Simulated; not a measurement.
## Molecular dynamics, with input and output: C₂H₇Al (part 1 of 5)

- system: C₂H₇Al
- method: RKS PBE0-D4/def2-SVP

It belongs to a series of runs on one base structure; here: dynamics from the start. Figures and captions count atoms from 1; the log counts them from 0 in places.

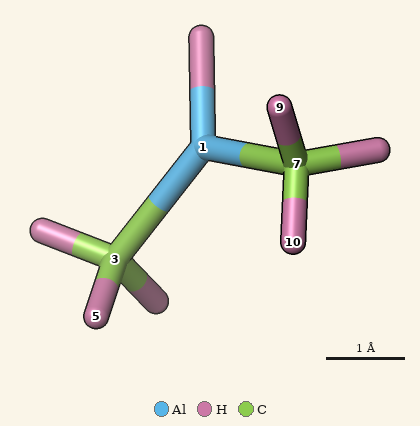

*The structure as given in the input (stick view, seen at a tilt; atoms are numbered from 1 in the order of the input). Sticks mark near contacts.*

Input file
```yaml
crystal:
  periodic: [false, false, false]
  atoms:
    - { symbol: Al, position_ang: [0.001698, 0.00614, -0.036663] }
    - { symbol: H, position_ang: [-0.014737, -0.044745, 1.560716] }
    - { symbol: C, position_ang: [1.721259, 0.022982, -0.974513] }
    - { symbol: H, position_ang: [2.07344, -1.014941, -1.120935] }
    - { symbol: H, position_ang: [1.660767, 0.478818, -1.976106] }
    - { symbol: H, position_ang: [2.511121, 0.539868, -0.4056] }
    - { symbol: C, position_ang: [-1.711735, 0.004211, -0.986031] }
    - { symbol: H, position_ang: [-2.29875, -0.896057, -0.732051] }
    - { symbol: H, position_ang: [-2.333035, 0.863624, -0.678152] }
    - { symbol: H, position_ang: [-1.610029, 0.04, -2.082164] }
basis:
  gaussian: { orbitals: def2-SVP }
hamiltonian:
  xc: pbe0
  dispersion: d4
md:
  timestep: 0.5
  n_steps: 300
  ensemble: nve
  temperature: 300.0
  initial_velocities: maxwell_boltzmann
  seed: 51253
```

Machine: 1 thread of Arm Neoverse V1, 24 GiB of memory available, shared host.

Command:
```bash
dft run input.yaml --threads 1 --pin off --max-ram 2048MiB --backend cpu --events-out ev --progress --plain --runs-dir out
```

The program's output
```
Engine: dft, aarch64-unknown-linux-gnu
Functional definition: PBE0
  parameter a = 0.25
  parameter kappa = 0.804
  parameter beta = 0.06672455060314922
  exchange = (1 - a)*pbe_x(kappa = kappa, mu = beta*pi^2/3) + a*exact_x
  correlation = pbe_c(beta = beta)
878 factors; integrals over basis functions are off by at most 4.1e-4 eV
mean field evaluation 1: about -8766.9323 eV, gradient 5.9e1 eV
mean field evaluation 2: about -8764.1008 eV, gradient 6.4e1 eV
mean field evaluation 4: about -8775.5974 eV, gradient 6.5e-1 eV
mean field evaluation 8: about -8775.5987 eV, gradient 8.6e-3 eV
mean field -8775.59867813 eV, -322.4973031067 hartree, gradient 2.3e-5 eV, S^2 0.000000; 0 other end points of the search recorded, 0 dependent functions left out
the calculation of the forces begins
reference -8775.59870685 eV, -322.4973041622 hartree; 16, 16 occupied and 65, 65 virtual orbitals, 878 factors
md step     0: t =     0.00 fs  T =   300.0 K  F+E_penalty+E_count = -8775.71239712 eV  E_kin = 0.310224 eV  conserved = -8775.40217312 eV  (22 SCF iters)
these checks for a lower state are left out or cut short: starts, cluster_reference, orbital_swaps, neighbouring_geometries, increment
878 factors; integrals over basis functions are off by at most 4.0e-4 eV
mean field evaluation 16: about -8775.5888 eV, gradient 2.3e-2 eV
mean field -8775.58877391 eV, -322.4969391335 hartree, gradient 1.1e-5 eV, S^2 0.000000; 0 other end points of the search recorded, 0 dependent functions left out
the calculation of the forces begins
reference -8775.58880259 eV, -322.4969401873 hartree; 16, 16 occupied and 65, 65 virtual orbitals, 878 factors
md step     1: t =     0.50 fs  T =   290.6 K  F+E_penalty+E_count = -8775.70249909 eV  E_kin = 0.300553 eV  conserved = -8775.40194648 eV  (23 SCF iters)
[... from here on the SCF iterations and repeated set-up lines of each step are left out, up to the last step ...]
md step     2: t =     1.00 fs  T =   265.2 K  F+E_penalty+E_count = -8775.67575185 eV  E_kin = 0.274261 eV  conserved = -8775.40149080 eV  (23 SCF iters)
md step     3: t =     1.50 fs  T =   230.3 K  F+E_penalty+E_count = -8775.63910182 eV  E_kin = 0.238150 eV  conserved = -8775.40095153 eV  (23 SCF iters)
md step     4: t =     2.00 fs  T =   193.8 K  F+E_penalty+E_count = -8775.60092138 eV  E_kin = 0.200451 eV  conserved = -8775.40047071 eV  (23 SCF iters)
md step     5: t =     2.50 fs  T =   163.0 K  F+E_penalty+E_count = -8775.56875095 eV  E_kin = 0.168594 eV  conserved = -8775.40015744 eV  (23 SCF iters)
md step     6: t =     3.00 fs  T =   142.6 K  F+E_penalty+E_count = -8775.54755015 eV  E_kin = 0.147484 eV  conserved = -8775.40006665 eV  (23 SCF iters)
md step     7: t =     3.50 fs  T =   134.0 K  F+E_penalty+E_count = -8775.53879266 eV  E_kin = 0.138598 eV  conserved = -8775.40019451 eV  (23 SCF iters)
md step     8: t =     4.00 fs  T =   135.4 K  F+E_penalty+E_count = -8775.54050196 eV  E_kin = 0.140014 eV  conserved = -8775.40048834 eV  (24 SCF iters)
md step     9: t =     4.50 fs  T =   142.4 K  F+E_penalty+E_count = -8775.54807941 eV  E_kin = 0.147213 eV  conserved = -8775.40086598 eV  (23 SCF iters)
md step    10: t =     5.00 fs  T =   149.3 K  F+E_penalty+E_count = -8775.55562882 eV  E_kin = 0.154397 eV  conserved = -8775.40123221 eV  (23 SCF iters)
md step    11: t =     5.50 fs  T =   150.9 K  F+E_penalty+E_count = -8775.55751391 eV  E_kin = 0.156027 eV  conserved = -8775.40148665 eV  (23 SCF iters)
md step    12: t =     6.00 fs  T =   143.6 K  F+E_penalty+E_count = -8775.54998463 eV  E_kin = 0.148452 eV  conserved = -8775.40153257 eV  (23 SCF iters)
md step    13: t =     6.50 fs  T =   127.0 K  F+E_penalty+E_count = -8775.53267371 eV  E_kin = 0.131367 eV  conserved = -8775.40130715 eV  (24 SCF iters)
md step    14: t =     7.00 fs  T =   105.1 K  F+E_penalty+E_count = -8775.50947892 eV  E_kin = 0.108646 eV  conserved = -8775.40083333 eV  (24 SCF iters)
md step    15: t =     7.50 fs  T =    84.9 K  F+E_penalty+E_count = -8775.48804996 eV  E_kin = 0.087785 eV  conserved = -8775.40026529 eV  (24 SCF iters)
md step    16: t =     8.00 fs  T =    74.9 K  F+E_penalty+E_count = -8775.47730026 eV  E_kin = 0.077441 eV  conserved = -8775.39985914 eV  (24 SCF iters)
md step    17: t =     8.50 fs  T =    80.9 K  F+E_penalty+E_count = -8775.48348693 eV  E_kin = 0.083646 eV  conserved = -8775.39984048 eV  (22 SCF iters)
md step    18: t =     9.00 fs  T =   103.1 K  F+E_penalty+E_count = -8775.50684871 eV  E_kin = 0.106599 eV  conserved = -8775.40024944 eV  (22 SCF iters)
md step    19: t =     9.50 fs  T =   135.5 K  F+E_penalty+E_count = -8775.54103291 eV  E_kin = 0.140129 eV  conserved = -8775.40090406 eV  (23 SCF iters)
md step    20: t =    10.00 fs  T =   168.6 K  F+E_penalty+E_count = -8775.57582544 eV  E_kin = 0.174305 eV  conserved = -8775.40152020 eV  (23 SCF iters)
md step    21: t =    10.50 fs  T =   193.0 K  F+E_penalty+E_count = -8775.60145971 eV  E_kin = 0.199585 eV  conserved = -8775.40187504 eV  (22 SCF iters)
md step    22: t =    11.00 fs  T =   203.3 K  F+E_penalty+E_count = -8775.61209796 eV  E_kin = 0.210208 eV  conserved = -8775.40189028 eV  (23 SCF iters)
md step    23: t =    11.50 fs  T =   198.8 K  F+E_penalty+E_count = -8775.60716796 eV  E_kin = 0.205550 eV  conserved = -8775.40161752 eV  (23 SCF iters)
md step    24: t =    12.00 fs  T =   183.2 K  F+E_penalty+E_count = -8775.59067330 eV  E_kin = 0.189493 eV  conserved = -8775.40118070 eV  (23 SCF iters)
md step    25: t =    12.50 fs  T =   163.0 K  F+E_penalty+E_count = -8775.56930545 eV  E_kin = 0.168583 eV  conserved = -8775.40072277 eV  (23 SCF iters)
md step    26: t =    13.00 fs  T =   144.9 K  F+E_penalty+E_count = -8775.55019594 eV  E_kin = 0.149828 eV  conserved = -8775.40036771 eV  (23 SCF iters)
md step    27: t =    13.50 fs  T =   134.2 K  F+E_penalty+E_count = -8775.53893136 eV  E_kin = 0.138735 eV  conserved = -8775.40019632 eV  (23 SCF iters)
md step    28: t =    14.00 fs  T =   133.5 K  F+E_penalty+E_count = -8775.53824044 eV  E_kin = 0.138006 eV  conserved = -8775.40023444 eV  (22 SCF iters)
md step    29: t =    14.50 fs  T =   142.2 K  F+E_penalty+E_count = -8775.54754825 eV  E_kin = 0.147091 eV  conserved = -8775.40045747 eV  (23 SCF iters)
md step    30: t =    15.00 fs  T =   157.2 K  F+E_penalty+E_count = -8775.56334605 eV  E_kin = 0.162541 eV  conserved = -8775.40080537 eV  (23 SCF iters)
md step    31: t =    15.50 fs  T =   173.1 K  F+E_penalty+E_count = -8775.58014916 eV  E_kin = 0.178950 eV  conserved = -8775.40119912 eV  (23 SCF iters)
md step    32: t =    16.00 fs  T =   184.0 K  F+E_penalty+E_count = -8775.59179232 eV  E_kin = 0.190244 eV  conserved = -8775.40154824 eV  (23 SCF iters)
md step    33: t =    16.50 fs  T =   184.9 K  F+E_penalty+E_count = -8775.59291950 eV  E_kin = 0.191166 eV  conserved = -8775.40175318 eV  (23 SCF iters)
md step    34: t =    17.00 fs  T =   173.0 K  F+E_penalty+E_count = -8775.58058069 eV  E_kin = 0.178862 eV  conserved = -8775.40171890 eV  (23 SCF iters)
md step    35: t =    17.50 fs  T =   149.2 K  F+E_penalty+E_count = -8775.55567257 eV  E_kin = 0.154276 eV  conserved = -8775.40139643 eV  (23 SCF iters)
md step    36: t =    18.00 fs  T =   118.7 K  F+E_penalty+E_count = -8775.52357315 eV  E_kin = 0.122730 eV  conserved = -8775.40084350 eV  (23 SCF iters)
md step    37: t =    18.50 fs  T =    89.8 K  F+E_penalty+E_count = -8775.49310583 eV  E_kin = 0.092854 eV  conserved = -8775.40025224 eV  (23 SCF iters)
md step    38: t =    19.00 fs  T =    71.2 K  F+E_penalty+E_count = -8775.47352016 eV  E_kin = 0.073638 eV  conserved = -8775.39988172 eV  (23 SCF iters)
md step    39: t =    19.50 fs  T =    68.3 K  F+E_penalty+E_count = -8775.47056834 eV  E_kin = 0.070663 eV  conserved = -8775.39990559 eV  (22 SCF iters)
md step    40: t =    20.00 fs  T =    80.9 K  F+E_penalty+E_count = -8775.48391296 eV  E_kin = 0.083619 eV  conserved = -8775.40029444 eV  (24 SCF iters)
md step    41: t =    20.50 fs  T =   103.2 K  F+E_penalty+E_count = -8775.50755820 eV  E_kin = 0.106716 eV  conserved = -8775.40084190 eV  (24 SCF iters)
md step    42: t =    21.00 fs  T =   127.3 K  F+E_penalty+E_count = -8775.53292715 eV  E_kin = 0.131620 eV  conserved = -8775.40130695 eV  (24 SCF iters)
md step    43: t =    21.50 fs  T =   146.0 K  F+E_penalty+E_count = -8775.55255292 eV  E_kin = 0.151015 eV  conserved = -8775.40153759 eV  (22 SCF iters)
md step    44: t =    22.00 fs  T =   155.7 K  F+E_penalty+E_count = -8775.56251392 eV  E_kin = 0.161009 eV  conserved = -8775.40150458 eV  (22 SCF iters)
md step    45: t =    22.50 fs  T =   156.4 K  F+E_penalty+E_count = -8775.56301190 eV  E_kin = 0.161743 eV  conserved = -8775.40126870 eV  (23 SCF iters)
md step    46: t =    23.00 fs  T =   151.4 K  F+E_penalty+E_count = -8775.55751062 eV  E_kin = 0.156577 eV  conserved = -8775.40093325 eV  (23 SCF iters)
md step    47: t =    23.50 fs  T =   145.6 K  F+E_penalty+E_count = -8775.55113875 eV  E_kin = 0.150530 eV  conserved = -8775.40060861 eV  (23 SCF iters)
md step    48: t =    24.00 fs  T =   143.7 K  F+E_penalty+E_count = -8775.54893537 eV  E_kin = 0.148547 eV  conserved = -8775.40038815 eV  (23 SCF iters)
md step    49: t =    24.50 fs  T =   149.0 K  F+E_penalty+E_count = -8775.55435650 eV  E_kin = 0.154028 eV  conserved = -8775.40032883 eV  (23 SCF iters)
md step    50: t =    25.00 fs  T =   162.4 K  F+E_penalty+E_count = -8775.56834944 eV  E_kin = 0.167907 eV  conserved = -8775.40044196 eV  (23 SCF iters)
md step    51: t =    25.50 fs  T =   182.2 K  F+E_penalty+E_count = -8775.58914705 eV  E_kin = 0.188450 eV  conserved = -8775.40069719 eV  (23 SCF iters)
md step    52: t =    26.00 fs  T =   204.7 K  F+E_penalty+E_count = -8775.61273968 eV  E_kin = 0.211705 eV  conserved = -8775.40103420 eV  (22 SCF iters)
md step    53: t =    26.50 fs  T =   224.8 K  F+E_penalty+E_count = -8775.63384490 eV  E_kin = 0.232470 eV  conserved = -8775.40137484 eV  (23 SCF iters)
md step    54: t =    27.00 fs  T =   237.5 K  F+E_penalty+E_count = -8775.64717633 eV  E_kin = 0.245544 eV  conserved = -8775.40163184 eV  (23 SCF iters)
md step    55: t =    27.50 fs  T =   239.0 K  F+E_penalty+E_count = -8775.64885245 eV  E_kin = 0.247134 eV  conserved = -8775.40171865 eV  (23 SCF iters)
md step    56: t =    28.00 fs  T =   228.4 K  F+E_penalty+E_count = -8775.63774179 eV  E_kin = 0.236166 eV  conserved = -8775.40157562 eV  (23 SCF iters)
md step    57: t =    28.50 fs  T =   208.0 K  F+E_penalty+E_count = -8775.61632051 eV  E_kin = 0.215108 eV  conserved = -8775.40121280 eV  (22 SCF iters)
md step    58: t =    29.00 fs  T =   183.4 K  F+E_penalty+E_count = -8775.59041320 eV  E_kin = 0.189671 eV  conserved = -8775.40074177 eV  (23 SCF iters)
md step    59: t =    29.50 fs  T =   161.5 K  F+E_penalty+E_count = -8775.56740346 eV  E_kin = 0.167053 eV  conserved = -8775.40035024 eV  (23 SCF iters)
md step    60: t =    30.00 fs  T =   148.1 K  F+E_penalty+E_count = -8775.55336228 eV  E_kin = 0.153157 eV  conserved = -8775.40020555 eV  (24 SCF iters)
md step    61: t =    30.50 fs  T =   145.2 K  F+E_penalty+E_count = -8775.55053169 eV  E_kin = 0.150180 eV  conserved = -8775.40035207 eV  (24 SCF iters)
md step    62: t =    31.00 fs  T =   150.8 K  F+E_penalty+E_count = -8775.55665033 eV  E_kin = 0.155958 eV  conserved = -8775.40069187 eV  (24 SCF iters)
md step    63: t =    31.50 fs  T =   159.9 K  F+E_penalty+E_count = -8775.56640402 eV  E_kin = 0.165343 eV  conserved = -8775.40106123 eV  (23 SCF iters)
md step    64: t =    32.00 fs  T =   166.9 K  F+E_penalty+E_count = -8775.57391379 eV  E_kin = 0.172590 eV  conserved = -8775.40132424 eV  (23 SCF iters)
md step    65: t =    32.50 fs  T =   167.7 K  F+E_penalty+E_count = -8775.57487862 eV  E_kin = 0.173464 eV  conserved = -8775.40141505 eV  (23 SCF iters)
md step    66: t =    33.00 fs  T =   160.9 K  F+E_penalty+E_count = -8775.56768206 eV  E_kin = 0.166351 eV  conserved = -8775.40133057 eV  (22 SCF iters)
md step    67: t =    33.50 fs  T =   147.4 K  F+E_penalty+E_count = -8775.55350293 eV  E_kin = 0.152393 eV  conserved = -8775.40110967 eV  (23 SCF iters)
md step    68: t =    34.00 fs  T =   130.5 K  F+E_penalty+E_count = -8775.53571950 eV  E_kin = 0.134900 eV  conserved = -8775.40081914 eV  (23 SCF iters)
md step    69: t =    34.50 fs  T =   114.4 K  F+E_penalty+E_count = -8775.51884775 eV  E_kin = 0.118307 eV  conserved = -8775.40054040 eV  (24 SCF iters)
md step    70: t =    35.00 fs  T =   103.4 K  F+E_penalty+E_count = -8775.50724622 eV  E_kin = 0.106896 eV  conserved = -8775.40035010 eV  (23 SCF iters)
md step    71: t =    35.50 fs  T =   100.2 K  F+E_penalty+E_count = -8775.50390261 eV  E_kin = 0.103605 eV  conserved = -8775.40029760 eV  (24 SCF iters)
md step    72: t =    36.00 fs  T =   105.7 K  F+E_penalty+E_count = -8775.50964684 eV  E_kin = 0.109255 eV  conserved = -8775.40039221 eV  (24 SCF iters)
md step    73: t =    36.50 fs  T =   118.4 K  F+E_penalty+E_count = -8775.52299557 eV  E_kin = 0.122391 eV  conserved = -8775.40060479 eV  (24 SCF iters)
md step    74: t =    37.00 fs  T =   135.1 K  F+E_penalty+E_count = -8775.54060697 eV  E_kin = 0.139726 eV  conserved = -8775.40088060 eV  (23 SCF iters)
md step    75: t =    37.50 fs  T =   151.8 K  F+E_penalty+E_count = -8775.55815776 eV  E_kin = 0.157006 eV  conserved = -8775.40115163 eV  (23 SCF iters)
md step    76: t =    38.00 fs  T =   164.5 K  F+E_penalty+E_count = -8775.57143849 eV  E_kin = 0.170092 eV  conserved = -8775.40134640 eV  (23 SCF iters)
md step    77: t =    38.50 fs  T =   170.3 K  F+E_penalty+E_count = -8775.57750214 eV  E_kin = 0.176103 eV  conserved = -8775.40139883 eV  (23 SCF iters)
md step    78: t =    39.00 fs  T =   168.7 K  F+E_penalty+E_count = -8775.57567569 eV  E_kin = 0.174403 eV  conserved = -8775.40127238 eV  (23 SCF iters)
md step    79: t =    39.50 fs  T =   161.6 K  F+E_penalty+E_count = -8775.56807296 eV  E_kin = 0.167082 eV  conserved = -8775.40099091 eV  (22 SCF iters)
md step    80: t =    40.00 fs  T =   153.3 K  F+E_penalty+E_count = -8775.55915511 eV  E_kin = 0.158500 eV  conserved = -8775.40065529 eV  (23 SCF iters)
md step    81: t =    40.50 fs  T =   148.7 K  F+E_penalty+E_count = -8775.55414391 eV  E_kin = 0.153731 eV  conserved = -8775.40041248 eV  (23 SCF iters)
md step    82: t =    41.00 fs  T =   151.3 K  F+E_penalty+E_count = -8775.55678790 eV  E_kin = 0.156409 eV  conserved = -8775.40037885 eV  (23 SCF iters)
md step    83: t =    41.50 fs  T =   161.5 K  F+E_penalty+E_count = -8775.56761255 eV  E_kin = 0.167041 eV  conserved = -8775.40057108 eV  (23 SCF iters)
md step    84: t =    42.00 fs  T =   176.7 K  F+E_penalty+E_count = -8775.58365307 eV  E_kin = 0.182750 eV  conserved = -8775.40090344 eV  (23 SCF iters)
md step    85: t =    42.50 fs  T =   191.9 K  F+E_penalty+E_count = -8775.59973085 eV  E_kin = 0.198486 eV  conserved = -8775.40124478 eV  (23 SCF iters)
md step    86: t =    43.00 fs  T =   202.1 K  F+E_penalty+E_count = -8775.61044702 eV  E_kin = 0.208963 eV  conserved = -8775.40148444 eV  (23 SCF iters)
md step    87: t =    43.50 fs  T =   203.4 K  F+E_penalty+E_count = -8775.61192333 eV  E_kin = 0.210361 eV  conserved = -8775.40156235 eV  (23 SCF iters)
md step    88: t =    44.00 fs  T =   194.7 K  F+E_penalty+E_count = -8775.60279178 eV  E_kin = 0.201323 eV  conserved = -8775.40146910 eV  (23 SCF iters)
md step    89: t =    44.50 fs  T =   177.1 K  F+E_penalty+E_count = -8775.58438620 eV  E_kin = 0.183150 eV  conserved = -8775.40123631 eV  (23 SCF iters)
md step    90: t =    45.00 fs  T =   154.1 K  F+E_penalty+E_count = -8775.56026185 eV  E_kin = 0.159335 eV  conserved = -8775.40092734 eV  (23 SCF iters)
md step    91: t =    45.50 fs  T =   130.1 K  F+E_penalty+E_count = -8775.53520067 eV  E_kin = 0.134578 eV  conserved = -8775.40062294 eV  (23 SCF iters)
md step    92: t =    46.00 fs  T =   109.8 K  F+E_penalty+E_count = -8775.51394175 eV  E_kin = 0.113542 eV  conserved = -8775.40039934 eV  (23 SCF iters)
md step    93: t =    46.50 fs  T =    96.4 K  F+E_penalty+E_count = -8775.49998178 eV  E_kin = 0.099676 eV  conserved = -8775.40030621 eV  (24 SCF iters)
md step    94: t =    47.00 fs  T =    91.3 K  F+E_penalty+E_count = -8775.49478669 eV  E_kin = 0.094431 eV  conserved = -8775.40035523 eV  (24 SCF iters)
md step    95: t =    47.50 fs  T =    93.9 K  F+E_penalty+E_count = -8775.49759643 eV  E_kin = 0.097074 eV  conserved = -8775.40052290 eV  (24 SCF iters)
md step    96: t =    48.00 fs  T =   101.6 K  F+E_penalty+E_count = -8775.50579265 eV  E_kin = 0.105031 eV  conserved = -8775.40076118 eV  (23 SCF iters)
md step    97: t =    48.50 fs  T =   110.9 K  F+E_penalty+E_count = -8775.51567407 eV  E_kin = 0.114667 eV  conserved = -8775.40100672 eV  (23 SCF iters)
md step    98: t =    49.00 fs  T =   118.3 K  F+E_penalty+E_count = -8775.52348223 eV  E_kin = 0.122294 eV  conserved = -8775.40118845 eV  (23 SCF iters)
md step    99: t =    49.50 fs  T =   121.2 K  F+E_penalty+E_count = -8775.52653274 eV  E_kin = 0.125292 eV  conserved = -8775.40124058 eV  (23 SCF iters)
md step   100: t =    50.00 fs  T =   119.0 K  F+E_penalty+E_count = -8775.52421868 eV  E_kin = 0.123090 eV  conserved = -8775.40112901 eV  (22 SCF iters)
md step   101: t =    50.50 fs  T =   113.7 K  F+E_penalty+E_count = -8775.51847873 eV  E_kin = 0.117596 eV  conserved = -8775.40088235 eV  (23 SCF iters)
md step   102: t =    51.00 fs  T =   109.0 K  F+E_penalty+E_count = -8775.51329091 eV  E_kin = 0.112691 eV  conserved = -8775.40059959 eV  (23 SCF iters)
md step   103: t =    51.50 fs  T =   109.0 K  F+E_penalty+E_count = -8775.51312138 eV  E_kin = 0.112711 eV  conserved = -8775.40041055 eV  (23 SCF iters)
md step   104: t =    52.00 fs  T =   116.6 K  F+E_penalty+E_count = -8775.52094657 eV  E_kin = 0.120543 eV  conserved = -8775.40040383 eV  (23 SCF iters)
md step   105: t =    52.50 fs  T =   131.8 K  F+E_penalty+E_count = -8775.53690821 eV  E_kin = 0.136330 eV  conserved = -8775.40057801 eV  (23 SCF iters)
md step   106: t =    53.00 fs  T =   152.3 K  F+E_penalty+E_count = -8775.55831180 eV  E_kin = 0.157456 eV  conserved = -8775.40085595 eV  (23 SCF iters)
md step   107: t =    53.50 fs  T =   173.7 K  F+E_penalty+E_count = -8775.58077814 eV  E_kin = 0.179639 eV  conserved = -8775.40113960 eV  (23 SCF iters)
md step   108: t =    54.00 fs  T =   191.9 K  F+E_penalty+E_count = -8775.59976013 eV  E_kin = 0.198407 eV  conserved = -8775.40135293 eV  (23 SCF iters)
md step   109: t =    54.50 fs  T =   203.4 K  F+E_penalty+E_count = -8775.61176979 eV  E_kin = 0.210318 eV  conserved = -8775.40145197 eV  (23 SCF iters)
md step   110: t =    55.00 fs  T =   206.7 K  F+E_penalty+E_count = -8775.61511570 eV  E_kin = 0.213696 eV  conserved = -8775.40142018 eV  (23 SCF iters)
md step   111: t =    55.50 fs  T =   202.0 K  F+E_penalty+E_count = -8775.61018347 eV  E_kin = 0.208915 eV  conserved = -8775.40126896 eV  (23 SCF iters)
md step   112: t =    56.00 fs  T =   191.7 K  F+E_penalty+E_count = -8775.59925643 eV  E_kin = 0.198217 eV  conserved = -8775.40103924 eV  (23 SCF iters)
md step   113: t =    56.50 fs  T =   179.0 K  F+E_penalty+E_count = -8775.58586540 eV  E_kin = 0.185071 eV  conserved = -8775.40079475 eV  (23 SCF iters)
md step   114: t =    57.00 fs  T =   167.5 K  F+E_penalty+E_count = -8775.57379704 eV  E_kin = 0.173196 eV  conserved = -8775.40060108 eV  (23 SCF iters)
md step   115: t =    57.50 fs  T =   160.1 K  F+E_penalty+E_count = -8775.56606794 eV  E_kin = 0.165563 eV  conserved = -8775.40050509 eV  (23 SCF iters)
md step   116: t =    58.00 fs  T =   158.3 K  F+E_penalty+E_count = -8775.56417976 eV  E_kin = 0.163655 eV  conserved = -8775.40052470 eV  (24 SCF iters)
md step   117: t =    58.50 fs  T =   161.7 K  F+E_penalty+E_count = -8775.56782185 eV  E_kin = 0.167171 eV  conserved = -8775.40065060 eV  (24 SCF iters)
md step   118: t =    59.00 fs  T =   168.4 K  F+E_penalty+E_count = -8775.57500972 eV  E_kin = 0.174157 eV  conserved = -8775.40085243 eV  (23 SCF iters)
md step   119: t =    59.50 fs  T =   175.5 K  F+E_penalty+E_count = -8775.58257029 eV  E_kin = 0.181486 eV  conserved = -8775.40108415 eV  (24 SCF iters)
md step   120: t =    60.00 fs  T =   179.5 K  F+E_penalty+E_count = -8775.58689791 eV  E_kin = 0.185613 eV  conserved = -8775.40128509 eV  (24 SCF iters)
```

Cost: the PBE0-D4/def2-SVP dynamics run behind this (10 atoms in its input) needed 12 min on one thread of Arm Neoverse V1. The machine was shared, so the time is rough. The program was a development build.
